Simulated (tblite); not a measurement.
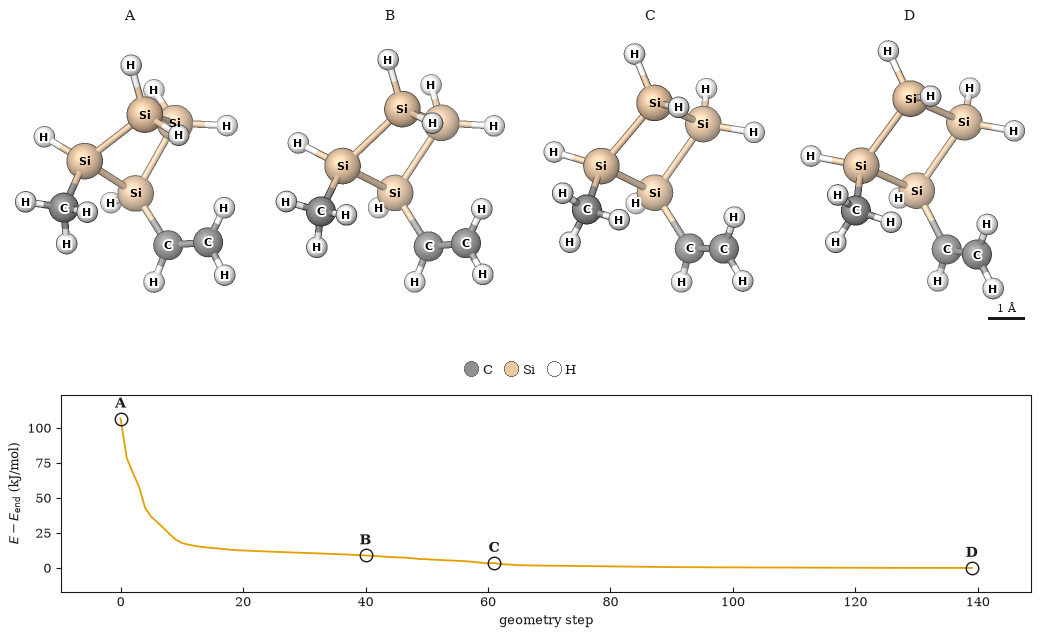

Frames of a relaxation of C3H12Si4, marked on the history of the run. Style: ball-and-stick. Shown at a tilt.

Method: tblite, GFN2-xTB geometry optimisation, gas phase. 

What happens along the run?

Answer. After 139 geometry steps the energy has fallen by 106.6 kJ/mol. The largest move after the best rigid fit is that of an H atom, 1.35 Å. By element the largest moves are H 1.35 Å, Si 0.62 Å, C 0.47 Å. Among the contacts that change: Si–Si 2.213 → 2.366 Å, Si–Si 2.250 → 2.381 Å, Si–Si 2.226 → 2.355 Å, C–Si 1.837 → 1.906 Å. Among the angles between lasting bonds that change: H–Si–H 114.3° → 102.6°, C–Si–H 114.9° → 104.0°, H–Si–H 112.0° → 102.4°. Among other motions, torsion angles change about C–Si by about 45°, Si–Si by about 30°, Si–Si by about 25°. From step 0 to 40: an H atom moves most (0.50 Å), energy −97.7 kJ/mol. From step 40 to 61: an H atom moves most (0.65 Å), energy −5.41 kJ/mol. From step 61 to 139: an H atom moves most (0.43 Å), energy −3.53 kJ/mol.

```
step  E − E(0), kJ/mol
   0              0.00
   1            -28.10
   2            -38.57
   3            -48.51
   4            -63.63
   5            -70.04
   6            -74.00
   7            -78.09
   8            -82.42
   9            -86.41
  10            -88.76
  17            -93.17
  24            -94.91
  30            -95.86
  37            -97.04
  44            -98.82
  51           -100.72
  58           -102.52
  64           -104.38
  71           -105.04
  78           -105.42
  85           -105.75
  91           -106.07
  98           -106.23
 105           -106.31
 112           -106.41
 119           -106.49
 125           -106.57
 132           -106.62
 139           -106.63
```

Time and hardware: the GFN2-xTB geometry optimisation behind this (19 atoms in its input) took 1.5 s of wall time on one thread of Arm Neoverse V1, with a peak memory of 0.17 GiB. The host was shared with other jobs, which can slow a run.
